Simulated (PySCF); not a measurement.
System: C7H12F (charge +1).

The calculation's input:

```
{"job": {"kind": "nmr", "xc": "PBE0", "basis": "pcSseg-1"}, "charge": 1, "multiplicity": 1}
F      2.571104    -1.825984     0.343363
C      2.346000    -0.512050     0.090307
C      0.933279    -0.241546    -0.200173
C     -0.041483    -1.303654    -0.110117
C     -1.474437    -0.826347    -0.266752
C     -1.679397     0.385660     0.645714
C     -0.775603     1.547174     0.236639
C      0.482033     1.083188    -0.560189
H      3.001080    -0.209513    -0.742371
H      2.672500     0.061165     0.975300
H      0.113766    -1.847080     0.835979
H      0.217446    -2.083954    -0.843954
H     -1.680516    -0.543366    -1.300977
H     -2.164063    -1.624849     0.001294
H     -1.460272     0.085157     1.671576
H     -2.721300     0.698127     0.609501
H     -1.317748     2.261246    -0.380554
H     -0.422859     2.077503     1.120804
H      1.268215     1.837187    -0.530351
H      0.127107     0.992615    -1.598075
```

Run with:

```sh
OMP_NUM_THREADS=1 python probes_run.py task.json out
```

Geometry: GFN2-xTB.

Method: PySCF 2.14.0, PBE0/pcSseg-1, SCF density, gas phase, non-relativistic.

Q: What can the converged electron density and electron localisation function tell about the bonding?

A: C–F (1.36 Å): ρ at the midpoint is about 2.2 e/Å³, with its minimum of 1.8 e/Å³ about 0.5 Å from C; the ELF peaks at about 0.85 between the atoms (a polar covalent bond).
C–C (1.44 Å): the density is about 1.9 e/Å³ at the midpoint; the ELF peaks at about 0.95 between the atoms (localised, covalent bonding).
C–H (1.09 Å): the density is about 2 e/Å³ at the midpoint; the ELF climbs to about 1 towards the hydrogen, as it does in any bond to H (a covalent bond by its length).
C–C (1.52 Å): the density is about 1.7 e/Å³ at the midpoint; the ELF peaks at about 0.95 between the atoms, as expected for localised, covalent bonding.

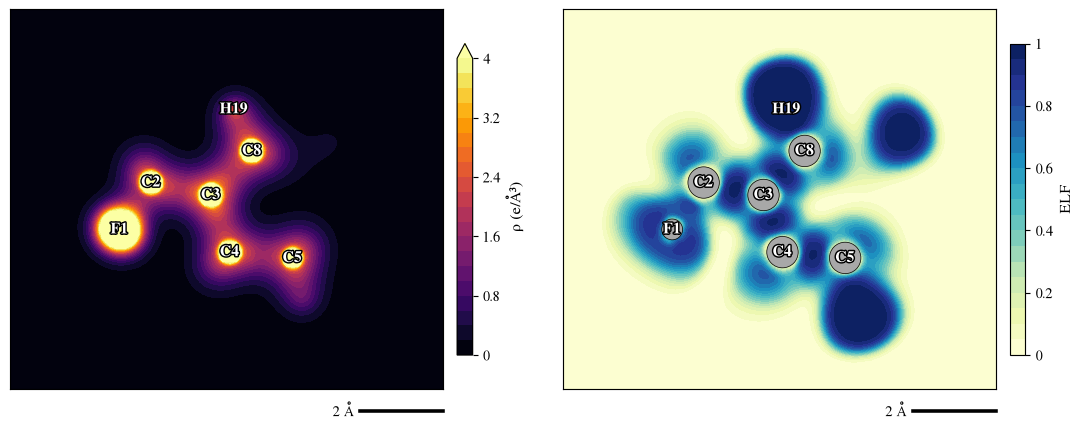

Computed electron density and electron localisation function on the plane of atoms C4, C3 and C8, in this order. Grey discs cover the atomic cores in the ELF map. 

Time and hardware: the PBE0/pcSseg-1 NMR shielding run behind this (20 atoms in its input) took 31 s (wall time) on one thread of Arm Neoverse V2, with a peak memory of 0.87 GiB. The host was shared, so the time is rough.
